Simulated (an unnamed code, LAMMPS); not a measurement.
# Liquid mixture of sulfolane and H2O at 300 K (192 atoms): cheaper and dearer calculations compared, part 2 of 3

One fixed geometry of liquid mixture of sulfolane and H2O at 300 K (192 atoms) is solved on a ladder of settings. A setting counts as converged where the r.m.s. difference of forces stays under 1 % of the r.m.s. force.

unnamed code; Kohn-Sham DFT, PBE+D3(BJ), PAW (set soft_2), plane waves.

The cell: 28 O, 12 S, 48 C and 104 H. The network of contacts between molecules at the start is that of the classical potential that made the cell. The density was typed from a rule of thumb and may lie off the real one at this temperature. Sampling is at Γ alone, for a cell whose shortest periodic width is 13 Å.

So far. Step 4 (Dispersion off): Forces differ from the reference by 5.1 meV/Å r.m.s., 0.56 % of their size; the pressure by +0.90 GPa. Step 5 (Accuracy high): Forces differ from the reference by 0.008 meV/Å r.m.s., 8.0e-4 % of their size, well within a tolerance of 1 %.

## (6) Cutoff 500 eV

A higher cutoff tests whether the basis of the reference is converged. It goes from 420 to 500 eV.

input.yaml

```yaml
crystal:
  lattice:
    - [12.6398, 0.0, 0.0]
    - [0.0, 12.6398, 0.0]
    - [0.0, 0.0, 12.6398]
  atoms:
    [... the 192 atom lines of step 3 ...]
kpoints:
  mp_grid: { grid: [1, 1, 1] }
hamiltonian:
  xc: pbe
  dispersion: d3bj
scf:
  occupations: { method: fixed }
output:
  forces: true
  stress: true
  populations: intrinsic
  dos:
    method: { smearing: { sigma: 0.15 } }
    de: 0.1
    projected: { site_lists: { C: [C], H: [H], O: [O], S: [S] } }
  eigenvalues: true
basis:
  ecutwfc: "500 eV"
```

On the command line:

```
> dft run input.yaml --threads 8 --pin off --max-ram 15872MiB --backend cpu --events-out ev --progress --plain --runs-dir out
```

Numbers of over 12 decimals in the logs are rounded to 6 here.

What it wrote:

```text
[...]
Crystal: 192 atoms, lattice volume = 2019.392 Å³
Basis set: ecut = 500 eV, 51435 PW (Γ), exchange–correlation on 192×192×192 points (8 copies of the dense FFT grid, shifted against one another)
Bands: 460, of which v1, the nominal top of the filled ones, is band 268 counted from 1 (267 counted from 0)
Symmetry: 1 space group operations
[...]
k-points: 1
[...]
SCF iter   1: F=—  HF=-40414.320443 eV  |F-HF|=—  |Δ(HF+E_count)|=         —  Δρ=7.05e-3  dr2=1.30e0  ethr=1.77e-3  ⟨swp⟩=5.0  Hψ=1729  notcnv=0  defer=189
[...]
SCF iter  10: F=—  HF=-40413.928190 eV  |F-HF|=—  |Δ(HF+E_count)|=   4.25e-8  Δρ=2.48e-6  dr2=1.24e-7  ethr=1.36e-10  ⟨swp⟩=2.0  Hψ=543  notcnv=0  defer=189
SCF iter  11: F=-40413.928190 eV  HF=-40413.928190 eV  |F-HF|=8.24e-9  |Δ(HF+E_count)|=   1.27e-8  Δρ=9.99e-7  dr2=2.10e-8  ethr=1.87e-11  ⟨swp⟩=18.0  Hψ=3520  notcnv=0
SCF 1 converged in 11 iterations: F = -40413.928190 eV  dr2 = 2.10e-8
[...]
SCF converged after 11 iterations
Free energy (F): -40413.928190 eV
[...]
Internal energy: -40413.928190 eV  (E = F + TS)
E sigma→0 (E₀):  -40413.928190 eV
Fermi energy:    -0.173020 eV
[...]
Σ components = -40413.928190   (vs F -40413.928190, Δ=0.00e0)
--- Forces (eV/Å), atoms counted from 1 ---
  atom   1  O      0.20521348    -0.90096946    -0.75981476
  atom   2  S      0.29720171    -0.39092456    -0.28084341
  atom   3  O      0.71901893    -0.34778050     0.25880822
  atom   4  C     -0.32507405    -0.13577872     0.78668538
[...]
atom 192  H      0.95448565    -0.64518396    -0.55401277
  max |Σ_I F_I| component: 5.18e-5 eV/Å
--- Stress (GPa, compression-positive) ---
        3.939907      -0.149246       0.091273
       -0.149246       4.985840      -0.670680
        0.091273      -0.670679       3.660327
  P = ⅓ Tr σ = 4.1954 GPa (41.954 kbar)
--- Band table (eV) ---
[...]
--- intrinsic populations: 192 sites ---
  site symbol       q [e]
     0      O      6.9171
     1      S      3.9261
     2      O      6.9190
[...]
191      H      0.6305
  spilling = 0.000000 (of n_electrons = 536.000000)
```

Run time: 11 s. Hardware: 8 threads of Intel Xeon 6975P-C (Granite Rapids), shared host; peak memory 3.6 GiB.

Forces differ from the reference by 4.3 meV/Å r.m.s., 0.48 % of their size, within a tolerance of 1 %; the energy by -2.6 meV/atom.

## (7) Functional BLYP+D3(BJ)

BLYP pairs Becke exchange with LYP correlation, a common choice for molecules and liquids; it tends to underbind solids. Besides, the parameters of the dispersion term change with the functional.

This step: Kohn-Sham DFT, BLYP+D3(BJ), PAW (set soft_2), plane waves (unnamed code).

input.yaml, the sections that differ from step 6:

```yaml
hamiltonian:
  xc: blyp
  dispersion: d3bj
output:
  forces: true
  stress: true
  populations: intrinsic
  dos:
    method: { smearing: { sigma: 0.1 } }
    de: 0.1
    projected: { site_lists: { C: [C], H: [H], O: [O], S: [S] } }
  eigenvalues: true
# crystal, kpoints, scf: as in step 6
# basis: removed
```

What it wrote:

```text
[...]
Crystal: 192 atoms, lattice volume = 2019.392 Å³
Basis set: ecut = 420 eV, 39607 PW (Γ), exchange–correlation on 180×180×180 points (8 copies of the dense FFT grid, shifted against one another)
Bands: 460, of which v1, the nominal top of the filled ones, is band 268 counted from 1 (267 counted from 0)
Symmetry: 1 space group operations
[...]
k-points: 1
[...]
SCF iter   1: F=—  HF=-44012.817399 eV  |F-HF|=—  |Δ(HF+E_count)|=         —  Δρ=1.67e-1  dr2=3.01e2  ethr=1.77e-3  ⟨swp⟩=21.0  Hψ=5038  notcnv=0  defer=190
[...]
SCF iter  16: F=—  HF=-40564.703158 eV  |F-HF|=—  |Δ(HF+E_count)|=   3.77e-7  Δρ=3.23e-6  dr2=2.02e-7  ethr=1.12e-10  ⟨swp⟩=3.0  Hψ=575  notcnv=0  defer=190
SCF iter  17: F=-40564.703158 eV  HF=-40564.703158 eV  |F-HF|=3.79e-8  |Δ(HF+E_count)|=   2.88e-8  Δρ=1.94e-6  dr2=7.00e-8  ethr=1.87e-11  ⟨swp⟩=24.0  Hψ=4416  notcnv=0
SCF 1 converged in 17 iterations: F = -40564.703158 eV  dr2 = 7.00e-8
[...]
SCF converged after 17 iterations
Free energy (F): -40564.703158 eV
[...]
Internal energy: -40564.703158 eV  (E = F + TS)
E sigma→0 (E₀):  -40564.703158 eV
Fermi energy:    0.014015 eV
[...]
Σ components = -40564.703158   (vs F -40564.703158, Δ=0.00e0)
--- Forces (eV/Å), atoms counted from 1 ---
  atom   1  O      0.12835046    -1.05442837    -0.90900387
  atom   2  S      0.39201376    -0.59669227    -0.34648376
  atom   3  O      0.93395555    -0.38751439     0.35219778
  atom   4  C     -0.50329602    -0.29329798     1.09486861
[...]
atom 192  H      0.98699028    -0.71376155    -0.55916904
  max |Σ_I F_I| component: 1.21e-4 eV/Å
--- Stress (GPa, compression-positive) ---
        4.291531      -0.223907      -0.115394
       -0.223906       5.315427      -0.685397
       -0.115394      -0.685398       3.785432
  P = ⅓ Tr σ = 4.4641 GPa (44.641 kbar)
--- Band table (eV) ---
[...]
--- intrinsic populations: 192 sites ---
  site symbol       q [e]
     0      O      6.9272
     1      S      3.9077
     2      O      6.9292
[...]
191      H      0.6307
  spilling = -0.000000 (of n_electrons = 536.000000)
```

Wall time 15 s (8 threads); peak memory 3 GiB; 1.8 min of CPU time.

Forces differ from the reference by 145 meV/Å r.m.s., 16 % of their size; the pressure by +0.25 GPa and the gap by +0.036 eV. It took 15 s and 17 cycles; the reference's time can't be set against it, since the two runs asked for unlike analyses.

## (8) Functional RPBE+D3(BJ)

This functional strengthens the gradient correction of exchange, which tends to weaken binding against PBE. Besides, the parameters of the dispersion term change with the functional.

This step: Kohn-Sham DFT, RPBE+D3(BJ), PAW (set soft_2), plane waves (unnamed code).

input.yaml, the sections that differ from step 7:

```yaml
hamiltonian:
  xc: rpbe
  dispersion: d3bj
output:
  forces: true
  stress: true
  populations: true
  dos:
    method: { smearing: { sigma: 0.08 } }
    de: 0.1
    projected: { site_lists: { C: [C], H: [H], O: [O], S: [S] } }
  eigenvalues: true
# crystal, kpoints, scf: as in step 7
```

What it wrote:

```text
[...]
Crystal: 192 atoms, lattice volume = 2019.392 Å³
Basis set: ecut = 420 eV, 39607 PW (Γ), exchange–correlation on 180×180×180 points (8 copies of the dense FFT grid, shifted against one another)
Bands: 460, of which v1, the nominal top of the filled ones, is band 268 counted from 1 (267 counted from 0)
Symmetry: 1 space group operations
[...]
k-points: 1
[...]
SCF iter   1: F=—  HF=-40604.599076 eV  |F-HF|=—  |Δ(HF+E_count)|=         —  Δρ=8.51e-3  dr2=1.72e0  ethr=1.77e-3  ⟨swp⟩=5.0  Hψ=1730  notcnv=0  defer=189
[...]
SCF iter  10: F=—  HF=-40604.118120 eV  |F-HF|=—  |Δ(HF+E_count)|=   1.81e-7  Δρ=2.29e-6  dr2=1.04e-7  ethr=1.22e-10  ⟨swp⟩=2.0  Hψ=543  notcnv=0  defer=189
SCF iter  11: F=-40604.118120 eV  HF=-40604.118120 eV  |F-HF|=2.56e-8  |Δ(HF+E_count)|=   3.97e-8  Δρ=1.13e-6  dr2=2.44e-8  ethr=1.87e-11  ⟨swp⟩=18.0  Hψ=3512  notcnv=0
SCF 1 converged in 11 iterations: F = -40604.118120 eV  dr2 = 2.44e-8
[...]
SCF converged after 11 iterations
Free energy (F): -40604.118120 eV
[...]
Internal energy: -40604.118120 eV  (E = F + TS)
E sigma→0 (E₀):  -40604.118120 eV
Fermi energy:    -0.034118 eV
[...]
Σ components = -40604.118120   (vs F -40604.118120, Δ=0.00e0)
--- Forces (eV/Å), atoms counted from 1 ---
  atom   1  O      0.13045501    -0.98395287    -0.85828464
  atom   2  S      0.12753927    -0.14974920    -0.24447430
  atom   3  O      0.87741284    -0.34988812     0.35372873
  atom   4  C     -0.31314246    -0.19858884     0.88434843
[...]
atom 192  H      1.03388305    -0.69179274    -0.57250585
  max |Σ_I F_I| component: 4.73e-5 eV/Å
--- Stress (GPa, compression-positive) ---
        3.887433      -0.115813       0.167402
       -0.115813       5.029514      -0.647116
        0.167403      -0.647116       3.696501
  P = ⅓ Tr σ = 4.2045 GPa (42.045 kbar)
--- Band table (eV) ---
[...]
--- Löwdin populations: 192 sites ---
  site symbol       q [e]
     0      O      6.7568
     1      S      3.8706
     2      O      6.7618
[...]
191      H      0.6207
  spilling = 0.018550 (of n_electrons = 536.000000)
```

Run time: 9.2 s. Hardware: 8 threads; peak memory 3 GiB; 67 s of CPU time.

Forces differ from the reference by 73 meV/Å r.m.s., 8.0 % of their size; the gap by +0.069 eV.

## (9) Support functions high

With localised support functions most steps grow linearly with size, though the diagonalisation grows faster unless the density matrix is cut; this run measures error and cost at this size. Besides, the program derives a nominal cutoff of 631 eV for this run, against the reference's 420.

This step: Kohn-Sham DFT, PBE+D3(BJ), PAW (set soft_2), localised support functions (high) (unnamed code).

Changes to input.yaml since step 8:

```diff
@@ -10,3 +10,3 @@
 hamiltonian:
-  xc: rpbe
+  xc: pbe
   dispersion: d3bj
@@ -14,2 +14,4 @@
   occupations: { method: fixed }
+  eigensolver: { kind: { support_functions: { accuracy: high } } }
+  max_iter: 150
 output:
```

What it wrote:

```text
Warning: scf.eigensolver.kind.support_functions: disabling space-group detection — the functions' gradient is summed over unrotated k-points, so no spatial operation reduces the k-mesh or symmetrises the density; time reversal is kept, so that k and −k are solved as one point where they differ and the mesh holds both, and exact exchange and, on two spinor components, a DFT+U term hold to it where the run has them: [...]
Warning: basis.ecutwfc = 631 eV, auto-derived: no grid that the accuracy of the support functions lays serves the files at the lower one that their records recommend; a deck with other species or settings can derive another value
settings of this run that can trade accuracy for cost: scf.eigensolver.kind.support_functions [...]
[...]
Crystal: 192 atoms, lattice volume = 2019.392 Å³
Basis set: ecut = 631 eV, 72743 PW (Γ), exchange–correlation on 250×250×250 points (8 copies of the dense FFT grid, shifted against one another)
Bands: 322, of which v1, the nominal top of the filled ones, is band 268 counted from 1 (267 counted from 0)
Symmetry: 1 space group operations
k-points: 1
[...]
SCF iter   1: F=—  HF=-40490.734121 eV  |F-HF|=—  |Δ(HF+E_count)|=         —  Δρ=1.24e-1  dr2=4.06e2  ethr=1.00e-1
[...]
SCF iter  18: F=—  HF=-40414.179051 eV  |F-HF|=—  |Δ(HF+E_count)|=   6.75e-4  Δρ=1.19e-6  dr2=3.60e-8  ethr=1.36e-11  κ⁻¹=3.0e-5(r=7)
SCF iter  19: F=-40414.179438 eV  HF=-40414.179438 eV  |F-HF|=1.11e-9  |Δ(HF+E_count)|=   3.87e-4  Δρ=6.65e-7  dr2=1.51e-8  ethr=6.72e-12
SCF 1 converged in 19 iterations: F = -40414.183431 eV  dr2 = 1.51e-8
[...]
output.dos: on the support functions the solved levels are converged up to 6.469 eV from the Fermi level, so that the curves end at 6.017 eV, below the run's highest bands: a larger scf.n_extra_bands or scf.max_iter (beside forces or a stress its default or more) can extend them
SCF converged after 19 iterations
Stability not checked: this state was not tested for a lower state beside it, because the mixer in use, unlike msr1, does not test its closes by its own steps (another_mixer; see scf.mixing.algorithm and scf.lower_state_search)
Free energy (F): -40414.183431 eV
[...]
Internal energy: -40414.183431 eV  (E = F + TS)
E sigma→0 (E₀):  -40414.183431 eV
Fermi energy:    -0.173511 eV
[...]
Σ components = -40414.183431   (vs F -40414.183431, Δ=0.00e0)
--- Forces (eV/Å), atoms counted from 1 ---
  atom   1  O      0.20692772    -0.89769691    -0.75686988
  atom   2  S      0.29853406    -0.39349024    -0.28158354
  atom   3  O      0.71498787    -0.34698986     0.25699620
  atom   4  C     -0.32566878    -0.13561381     0.78733749
[...]
atom 192  H      0.96123249    -0.65260339    -0.55706495
  max |Σ_I F_I| component: 1.87e-3 eV/Å
--- Stress (GPa, compression-positive) ---
        3.922873      -0.149071       0.089710
       -0.149071       4.968272      -0.670511
        0.089710      -0.670511       3.641638
  P = ⅓ Tr σ = 4.1776 GPa (41.776 kbar)
--- Band table (eV) ---
[...]
--- Löwdin populations: 192 sites ---
  site symbol       q [e]
     0      O      6.7548
     1      S      3.8739
     2      O      6.7587
[...]
191      H      0.6216
  spilling = 0.018136 (of n_electrons = 536.000000)
[...]
```

Wall time 3.7 min (8 threads); peak memory 13 GiB.

The program notes that the band table was not solved further than the SCF left it and it switched symmetry off.

Keys that differ from the reference: support_functions.accuracy = "high" and scf.max_iter = 150.

Forces differ from the reference by 6.0 meV/Å r.m.s., 0.66 % of their size, within a tolerance of 1 %; the energy by -3.9 meV/atom and the pressure by -0.036 GPa. It took 3.7 min and 19 cycles; the reference's time can't be set against it, since the two runs asked for unlike analyses.

## (10) A repeat

The input is that of the reference in all keys that bear on the result, so the run is a repeat.

This step: Kohn-Sham DFT, PBE+D3(BJ), PAW (set soft_2), plane waves (unnamed code).

input.yaml, the sections that differ from step 9:

```yaml
scf:
  occupations: { method: fixed }
output:
  forces: true
  stress: true
  populations: intrinsic
  dos:
    method: { smearing: { sigma: 0.1 } }
    de: 0.1
    projected: { site_lists: { C: [C], H: [H], O: [O], S: [S] } }
  eigenvalues: true
# crystal, kpoints, hamiltonian: as in step 9
```

What it wrote:

```text
[...]
Crystal: 192 atoms, lattice volume = 2019.392 Å³
Basis set: ecut = 420 eV, 39607 PW (Γ), exchange–correlation on 180×180×180 points (8 copies of the dense FFT grid, shifted against one another)
Bands: 460, of which v1, the nominal top of the filled ones, is band 268 counted from 1 (267 counted from 0)
Symmetry: 1 space group operations
[...]
k-points: 1
[...]
SCF iter   1: F=—  HF=-40413.819100 eV  |F-HF|=—  |Δ(HF+E_count)|=         —  Δρ=6.92e-3  dr2=1.29e0  ethr=1.77e-3  ⟨swp⟩=5.0  Hψ=1729  notcnv=0  defer=189
[...]
SCF iter  10: F=—  HF=-40413.425348 eV  |F-HF|=—  |Δ(HF+E_count)|=   1.88e-8  Δρ=2.45e-6  dr2=1.23e-7  ethr=1.29e-10  ⟨swp⟩=2.0  Hψ=543  notcnv=0  defer=188
SCF iter  11: F=-40413.425348 eV  HF=-40413.425348 eV  |F-HF|=1.01e-8  |Δ(HF+E_count)|=   6.99e-9  Δρ=1.04e-6  dr2=2.17e-8  ethr=1.87e-11  ⟨swp⟩=18.0  Hψ=3492  notcnv=0
SCF 1 converged in 11 iterations: F = -40413.425348 eV  dr2 = 2.17e-8
[...]
SCF converged after 11 iterations
Free energy (F): -40413.425348 eV
[...]
Internal energy: -40413.425348 eV  (E = F + TS)
E sigma→0 (E₀):  -40413.425348 eV
Fermi energy:    -0.172641 eV
[...]
Σ components = -40413.425348   (vs F -40413.425348, Δ=0.00e0)
--- Forces (eV/Å), atoms counted from 1 ---
  atom   1  O      0.20538355    -0.90136839    -0.76036505
  atom   2  S      0.29748400    -0.39133970    -0.28118075
  atom   3  O      0.71984277    -0.34811717     0.25848754
  atom   4  C     -0.32523364    -0.12906591     0.78091655
[...]
atom 192  H      0.94823169    -0.63786444    -0.55137029
  max |Σ_I F_I| component: 4.98e-5 eV/Å
--- Stress (GPa, compression-positive) ---
        3.955888      -0.148002       0.095110
       -0.148002       5.003803      -0.671637
        0.095110      -0.671637       3.682017
  P = ⅓ Tr σ = 4.2139 GPa (42.139 kbar)
--- Band table (eV) ---
[...]
--- intrinsic populations: 192 sites ---
  site symbol       q [e]
     0      O      6.9174
     1      S      3.9257
     2      O      6.9193
[...]
191      H      0.6303
  spilling = -0.000000 (of n_electrons = 536.000000)
```

It took 9.4 s on 8 threads; peak memory 3 GiB; 67 s of CPU time.

Forces differ from the reference by 0 meV/Å r.m.s., 0 % of their size.

## (11) All settings compared

Differences are against the plane-wave reference (Kohn-Sham DFT, PBE+D3(BJ), PAW (set soft_2), plane waves), whose r.m.s. force component is 0.911 eV/Å. Energies are set beside the reference only for runs with its functional, potentials and electron count. The program adds a Pulay correction for the finite basis to its stress, so pressure follows the cutoff otherwise than in a code without one. Times are for 8 threads of Intel Xeon 6975P-C (Granite Rapids), shared host. The reference's time includes grids, which some other runs skip.

```csv
run,"Δ force, r.m.s. (meV/Å)",share of r.m.s. force (%),Δ energy (meV/atom),Δ pressure (GPa),Δ gap (eV),cycles,time,host memory (GiB)
reference,-,-,-,-,-,11,9.6 s,3.0
dispersion off,5.06,0.555,-,0.902,0,11,9.1 s,3.0
accuracy high,0.008,8.0e-4,0,0,0,13,10 s,3.1
cutoff 500 eV,4.35,0.477,-2.62,-0.0185,6.0e-4,11,11 s,3.6
functional BLYP+D3(BJ),145,15.9,-,0.250,0.0365,17,15 s,3.0
functional RPBE+D3(BJ),72.8,7.99,-,-0.0094,0.0692,11,9.2 s,3.0
support functions high,5.97,0.655,-3.95,-0.0363,5.0e-4,19,3.7 min,13
repeat of the reference,0,0,0,0,0,11,9.4 s,3.0
```

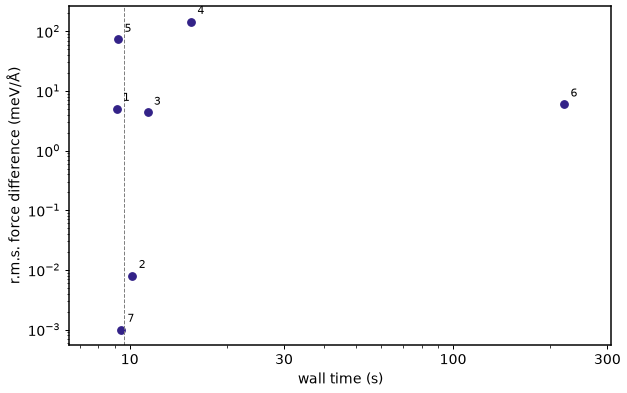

Force difference from the reference against wall time; the dashed line marks the reference's time. Points: 1 dispersion off; 2 accuracy high; 3 cutoff 500 eV; 4 functional BLYP+D3(BJ); 5 functional RPBE+D3(BJ); 6 support functions high; 7 repeat of the reference.

(Part 2 of 3 ends here.)

[Logs are printed without paths, hosts, clocks, repeated set-up lines and the standing remarks that a program may print on its own settings, such as how far it seeks lower states.]

[Hosts, paths, dates, database ids (printed as entryN), source tags and the programs' standing remarks are cut or masked in the printed files.]
